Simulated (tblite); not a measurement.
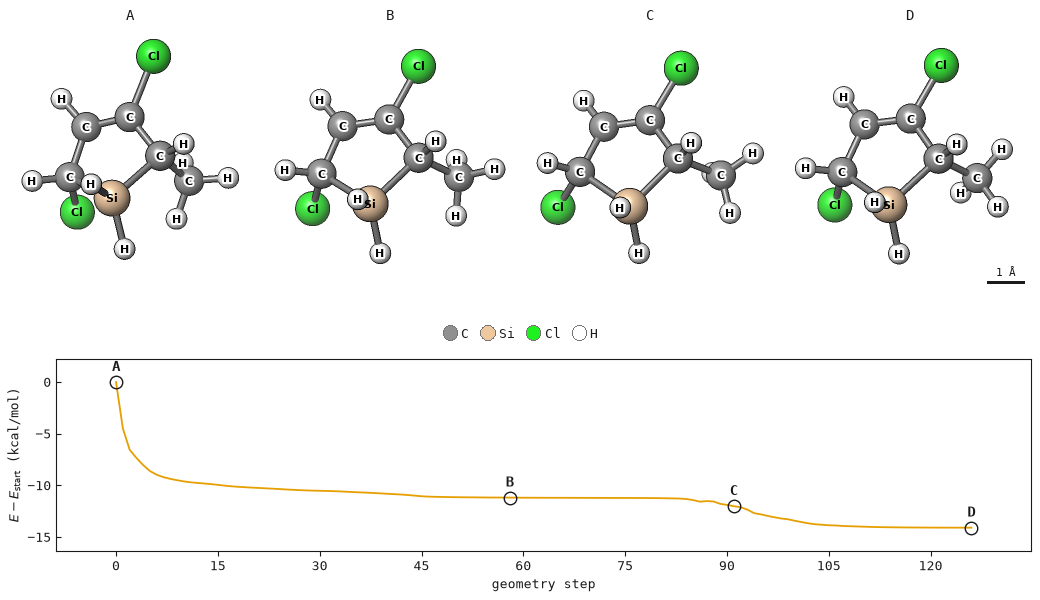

Frames of a relaxation of C$_{5}$H$_{8}$Cl$_{2}$Si, marked on the history of the run. The picture is a ball-and-stick view, seen at a tilt.

Computed with GFN2-xTB geometry optimisation, gas phase (tblite 0.8.0). 

> Describe the path.

The atom that moves furthest after the best rigid fit is an H atom (1.39 Å). By element the largest moves are H 1.39 Å, Cl 0.66 Å, C 0.30 Å, Si 0.25 Å. Among the contacts that change: C–Cl 1.809 → 1.726 Å, C–Cl 1.755 → 1.812 Å, C–Si 1.868 → 1.917 Å, C–C 1.287 → 1.327 Å. Bond angles that change, for instance: Si–C–H 108.3° → 117.5°, Cl–C–C 115.1° → 108.6°, Si–C–C 98.5° → 104.7°. Among other motions, torsion angles change about C–C by about 60°, C–Si by about 20°. Over 126 geometry steps the energy falls by 14.1 kcal/mol. From step 0 to 58: a Cl atom moves most (0.71 Å), energy −11.2 kcal/mol. From step 58 to 91: an H atom moves most (0.59 Å), energy −0.83 kcal/mol. From step 91 to 126: an H atom moves most (0.64 Å), energy −2.08 kcal/mol.

The GFN2-xTB geometry optimisation behind this (16 atoms in its input) needed 1.1 s of wall time on one thread of AMD EPYC 9R45, with a peak memory of 0.18 GiB. The host was shared with other jobs, which can slow a run.
